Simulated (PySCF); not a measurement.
**Single-point calculation of BiH3 (charge +2)**

- system: BiH3, charge +2
- method: RKS B3LYP, Bi def2-SVP with ECP60, H def2-SVP; non-relativistic Hamiltonian with a scalar-relativistic core potential; density fitting (PySCF 2.14.0)

Some settings of this run were made unusual or wrong on purpose.

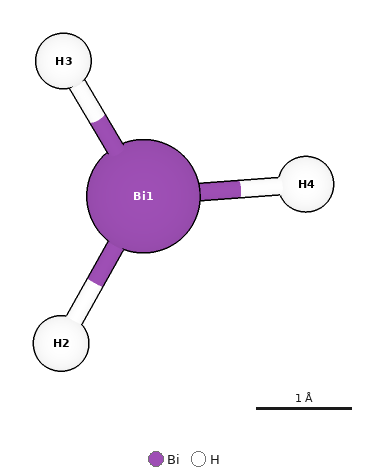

The input geometry (ball-and-stick view, seen at an oblique angle; atoms are numbered from 1 in the order of the input). Sticks mark near contacts. Bond lengths as drawn: Bi–H 1.78 Å.

**Input**
```python
mol = gto.M(atom='''
Bi    -0.00000     0.00000     0.00000
H      1.78421    -0.00000    -0.00000
H     -0.89210     1.54517     0.00000
H     -0.89211    -1.54517     0.00000''',
    basis={'Bi': 'def2-SVP', 'H': 'def2-SVP'},
    ecp={'Bi': 'def2-SVP'},
    charge=2, spin=0)
mf = dft.RKS(mol, xc='B3LYP')
mf.grids.atom_grid = (10, 14)  # f atoms: at least (60, 302), unpruned
mf = mf.density_fit()  # Bi def2-universal-JKFIT, H def2-universal-JKFIT
mf.conv_tol = 1e-08; mf.max_cycle = 55
mf.kernel(dm0)
```

The script is an equivalent of the set-up of the self-consistent field. The run itself was carried out by a driver, which started from the orbitals of the step before it where there was one and computed the further properties.

Command:
```bash
OMP_NUM_THREADS=2 python <driver script>
```

**Log**
```
init E= -214.39297828743
  HOMO = -0.889380004690107  LUMO = -0.656409888742716  gap/eV = 6.33944
cycle= 1 E= -214.781091359367  delta_E= -0.388  |g|= 0.205  |ddm|= 1.83
  HOMO = -0.865824247098214  LUMO = -0.6676232565421  gap/eV = 5.39332
cycle= 2 E= -214.790584831784  delta_E= -0.00949  |g|= 0.135  |ddm|= 0.545
  HOMO = -0.85943552246026  LUMO = -0.643683714044197  gap/eV = 5.87091
cycle= 3 E= -214.796172230989  delta_E= -0.00559  |g|= 0.00991  |ddm|= 0.254
  HOMO = -0.863216982926523  LUMO = -0.645278302973494  gap/eV = 5.93041
cycle= 4 E= -214.796192310101  delta_E= -2.01e-05  |g|= 0.00121  |ddm|= 0.0138
  HOMO = -0.863176248086037  LUMO = -0.64556271689701  gap/eV = 5.92157
cycle= 5 E= -214.796192823647  delta_E= -5.14e-07  |g|= 0.000477  |ddm|= 0.00272
  HOMO = -0.863242799359204  LUMO = -0.645559246613659  gap/eV = 5.92347
cycle= 6 E= -214.796192948906  delta_E= -1.25e-07  |g|= 5.84e-05  |ddm|= 0.000846
  HOMO = -0.86322253266274  LUMO = -0.645546775004506  gap/eV = 5.92326
cycle= 7 E= -214.796192950751  delta_E= -1.84e-09  |g|= 1.32e-06  |ddm|= 0.000111
  HOMO = -0.863222736722029  LUMO = -0.645547243301931  gap/eV = 5.92325
```

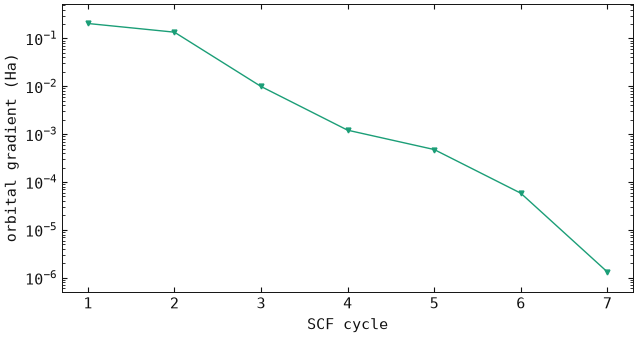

Convergence of the self-consistent field: orbital gradient against the SCF cycle. The residual falls at every step.

```
Extra cycle  E= -214.796192950752  delta_E= -6.54e-13  |g|= 9.35e-07  |ddm|= 4.12e-06
converged SCF energy = -214.796192950752
```

**What the run reported**

- outcome: converged
- total energy: −214.796193 hartree
- HOMO: −23.49 eV
- LUMO: −17.57 eV
- largest force (length of the vector): 2.231 eV/Å
- hardware: 2 threads of Arm Neoverse V1, 24 GiB of memory available, shared host
- peak memory: 1 GiB

**Diagnosis**

Some settings of this run were drawn to be unusual or wrong (changed: grid = [10, 14]). It converged; results that depend on the unusual settings are not reference values.

The PySCF run behind this (4 atoms in its input) needed 0.3 s (wall time) on 2 threads of Arm Neoverse V1. The machine was shared, so the time is rough.
